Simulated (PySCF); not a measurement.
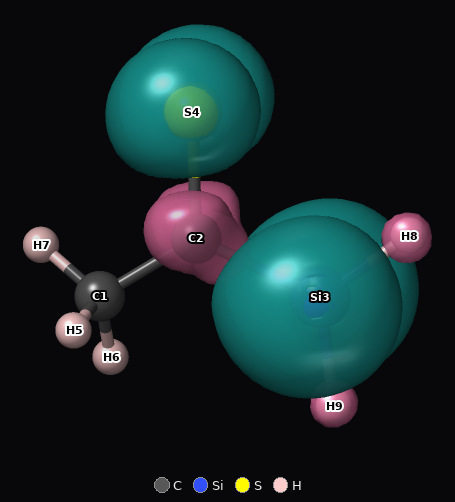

C2H5SSi (SMILES CC([SiH2])=S) (doublet). Isosurfaces of the spin density (α minus β) at +0.015 (teal) and −0.015 e/Å³ (pink), seen across its widest extent.

Geometry: GFN2-xTB.

These are results of UKS B3LYP, pcH-1 on C H S Si, non-relativistic, mean-field spin-orbit, GIAO (PySCF 2.14.0, density-fitted response routines), not measurements.

```xyz
9

C    -1.3120   -0.0793    0.0258
C     0.0494    0.5382   -0.0939
Si    1.5932   -0.4017    0.0246
S     0.1981    2.2010   -0.3182
H    -1.5649   -0.2349    1.0764
H    -1.3588   -1.0445   -0.4773
H    -2.0571    0.5882   -0.4021
H     2.8638    0.2846   -0.0739
H     1.6020   -1.8455    0.2133
```

Which atoms carry the spin?

The unpaired spin (1 electron) lies mostly on Si3 (about 0.6) and S4 (about 0.4), in electrons by Hirshfeld's partition.

Time and hardware: the PySCF run behind this (9 atoms in its input) took 18 s (wall time) on one thread of Arm Neoverse V1, with a peak memory of 0.64 GiB. The host was shared with other jobs.
